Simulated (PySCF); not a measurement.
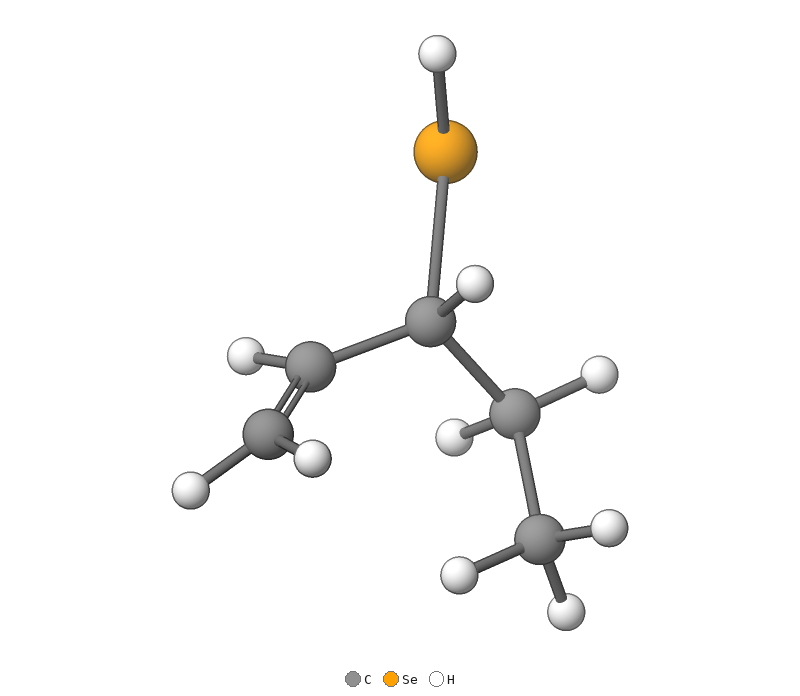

Geometry: a frame of a GFN2-xTB molecular-dynamics simulation, not a minimum. Properties computed with PBE0/pcSseg-1, gas phase (PySCF 2.14.0).

Question: Estimate the HOMO energy (Kohn–Sham orbital).

Answer: −6.39 eV.

Question: Give the dipole moment at this level.

Answer: 2.03 D.

Question: What is the LUMO energy (Kohn–Sham orbital)?

Answer: −0.84 eV.

Timing: the PBE0/pcSseg-1 NMR shielding run behind this (16 atoms in its input) took 65 s of wall time on one thread (processor not recorded).
